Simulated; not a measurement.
```
Sc Cu As
1.0
     5.17452    0.00000    0.00000
    -2.58726    4.48126    0.00000
     0.00000    0.00000    3.96681
Sc Cu As
1 3 2
Direct
  0.00000 0.00000 0.00000
  0.50000 0.00000 0.50000
  0.00000 0.50000 0.50000
  0.50000 0.50000 0.50000
  0.33333 0.66667 0.00000
  0.66667 0.33333 0.00000
```

Space group P6/mmm; a cell that goes back to a database of computed crystals (as listed there, or changed since), not necessarily the ambient phase; started from the ScCo3B2-191 prototype, which need not be the ambient phase; computed without spin polarisation.

Method: DFT, r2SCAN+rVV10, plane waves, PAW.

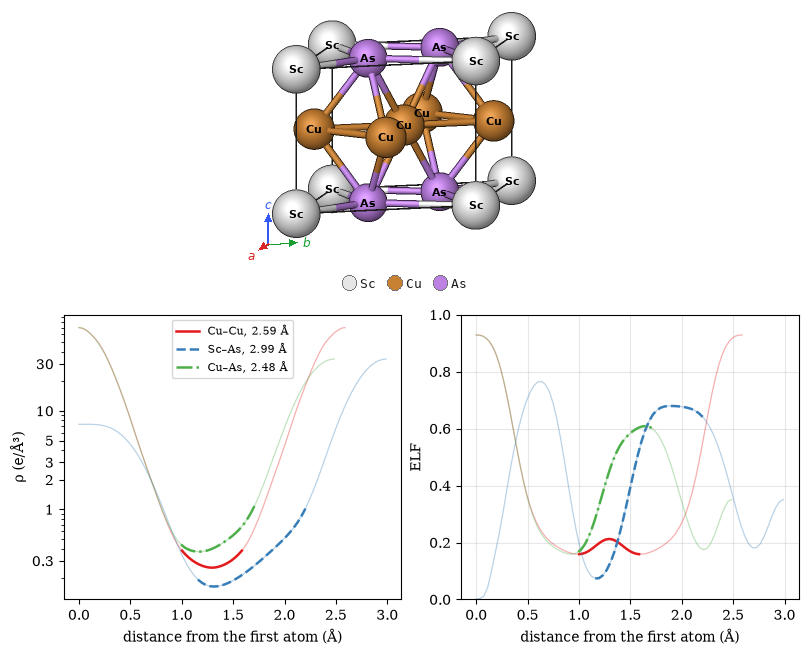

ScCu3As2. Valence electron density and ELF along straight lines between neighbouring atoms. Thin, pale parts lie inside the atomic spheres. The structure is drawn too.

In a PAW calculation such maps are meaningful between the atoms, not at the nuclei.

> Compare the contacts.

Cu–Cu (2.59 Å): ρ at the midpoint is about 0.26 e/Å³; the ELF is about 0.20 at the midpoint (no localised pair shows between them).
Sc–As (2.99 Å): ρ at the midpoint is about 0.19 e/Å³, with its minimum of 0.16 e/Å³ about 1.3 Å from Sc; the ELF is about 0.40 at the midpoint.
Cu–As (2.48 Å): ρ at the midpoint is about 0.38 e/Å³; the ELF is about 0.40 at the midpoint.

Run time: the r2SCAN+rVV10 relaxation behind this (6 atoms in its input) took 55 s (wall time) on 2 threads of AMD EPYC 7R13 (Zen 3), with a peak memory of 0.9 GiB. The command was `dft run input.yaml --threads 2 --pin off --max-ram 29491MiB --backend cpu --events-out ev --progress --plain --runs-dir out`. The host was shared, so the time is rough. The program was a development build.
